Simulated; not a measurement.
```xyz
5

B     0.1372    0.2307    1.0459
B     0.6289    0.4862   -0.4541
Cl   -0.3380   -0.0968    2.5767
Si    1.5807   -0.6127   -1.7479
H     0.4127    1.5582   -0.9909
```

Geometry: PBE0-D3(BJ)/def2-SVP.

Computed with an electronic-structure code, isolated molecule in a Gaussian basis; Kohn-Sham density functional theory, functional PBE0.

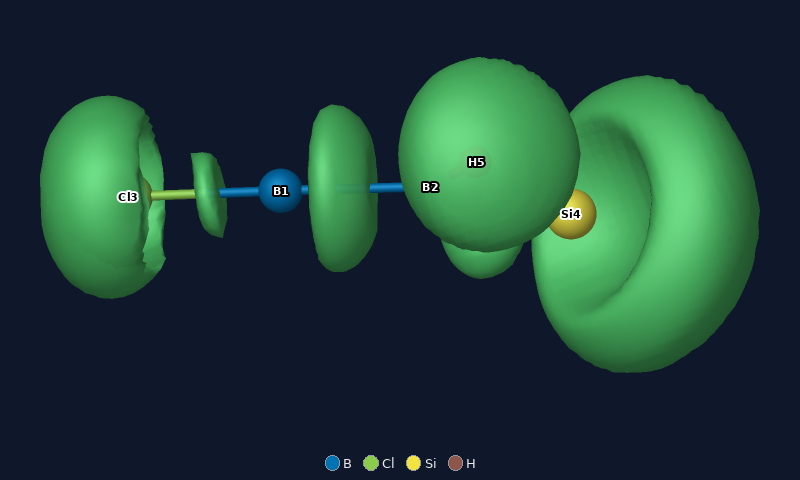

B2ClHSi (charge +1, doublet). Isosurface of the ELF at 0.85 (green), seen from one side. Only the valence region is drawn (cores and ρ < 0.01 e/Å³ removed).

### Describe the localisation domains.

At this value the surface marks out one region between bonded B–B atoms (shared pairs), one region between bonded B–Cl atoms (shared pairs), one region between bonded B–Si atoms (shared pairs), one region around a hydrogen nucleus, one ring or bowl of non-bonding electrons around Cl and one lobe on Si, pointing away from the bonds (non-bonding electrons).

Values along some short contacts:
B–B (1.60 Å): the ELF peaks at about 1 between the atoms, as expected for localised, covalent bonding. B–Cl (1.64 Å): the ELF peaks at about 0.90 between the atoms; a polar covalent bond.

The run behind this (5 atoms in its input) took 24 s on one thread of Intel Xeon 6975P-C (Granite Rapids). The command was `dft run input.yaml --threads 1 --pin off --max-ram 2610MiB --events-out events.jsonl --progress --plain --runs-dir runs`. The host was shared with other jobs. The program was a development build.
